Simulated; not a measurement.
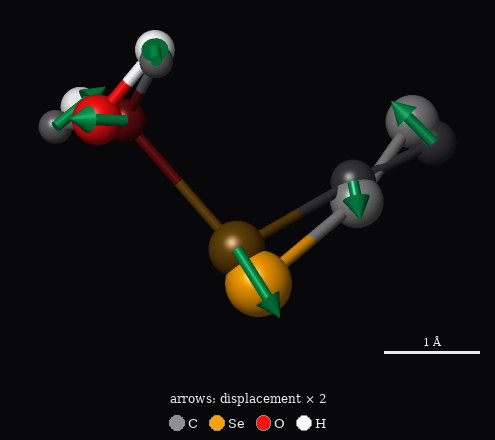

This is a relaxation of C2H2OSe. The starting structure is drawn faded, the final one solid; green arrows show the displacements, magnified 2 times. The two geometries are superimposed by the best rigid fit.

A ball-and-stick model, seen at a tilt.



The calculation used RKS PBE-D4/def2-SVP. Settings: force threshold 0.03 eV/Å; at most 250 steps.

**What happened in the run?**

The largest move after the best rigid fit is that of the Se atom, 0.43 Å. By element the largest moves are Se 0.43 Å, O 0.36 Å, H 0.35 Å, C 0.32 Å. Some distances before and after: O–Se 1.795 → 2.434 Å, H–Se 2.272 → 2.734 Å, C–C 1.206 → 1.306 Å, C–Se 1.818 → 1.754 Å. Bonds break, among them: O–Se (1.80 → 2.43 Å). Bond angles that change, for instance: H–O–H 138.2° → 103.4°, C–C–Se 177.1° → 168.1°. Over 17 accepted moves (20 points after the start) the energy falls by 186.7 kJ/mol. Largest force component: 7.9 eV/Å at the start, 0.03 eV/Å at the end. The line search rejected the trial steps at points 11, 13, 15 of the run, counted from 0. The forces were under the threshold at step 12 (counted from 0), but the run went on from there. Cost: 15 s on 2 threads of Intel Xeon 6975P-C (shared host).
